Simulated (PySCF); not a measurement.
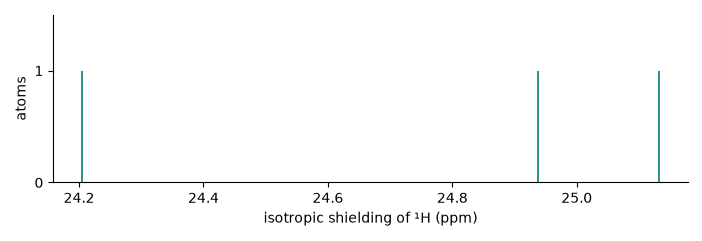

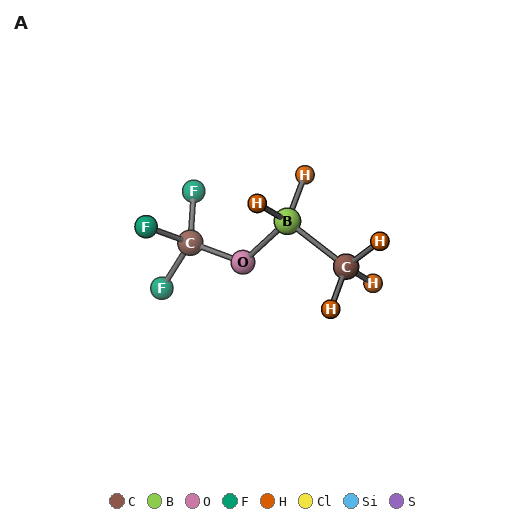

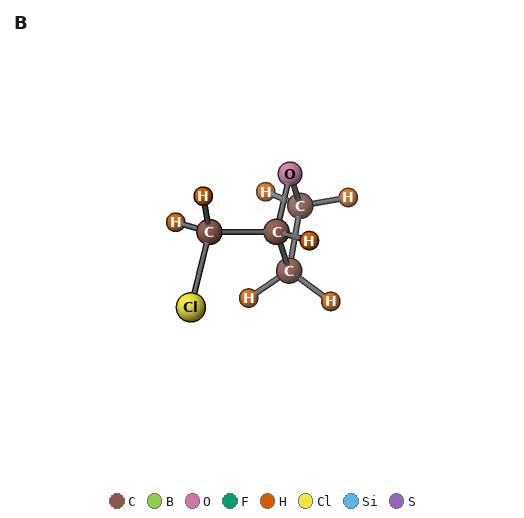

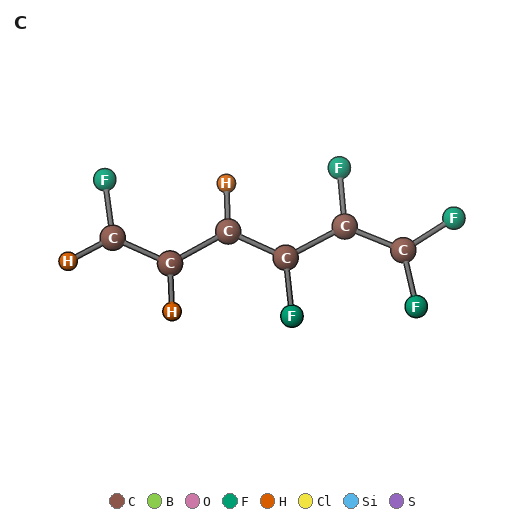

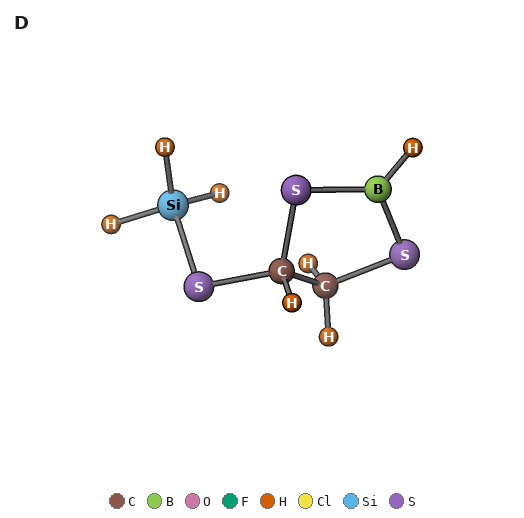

The sticks are computed shieldings of one of the molecules, for one fixed geometry (PBE0-D3(BJ)/def2-SVP) with near-equal lines merged to their mean. Low shielding means a high chemical shift. Method: GIAO PBE0/pcSseg-1 NMR shielding, non-relativistic, IEF-PCM water (PySCF 2.14.0).

Match the spectrum to a structure.

C, `F/C=C\C=C(/F)C(F)=C(F)F`. Its 3 H atoms give lines at 24.20, 24.94, 25.13 ppm.

Cost: 4 timed runs behind this (PBE0/pcSseg-1 NMR shielding; inputs of 12 to 14 atoms) took 9 to 24 s of wall time each, on one thread of various Arm Neoverse and Intel Xeon processors. The hosts were shared with other jobs.
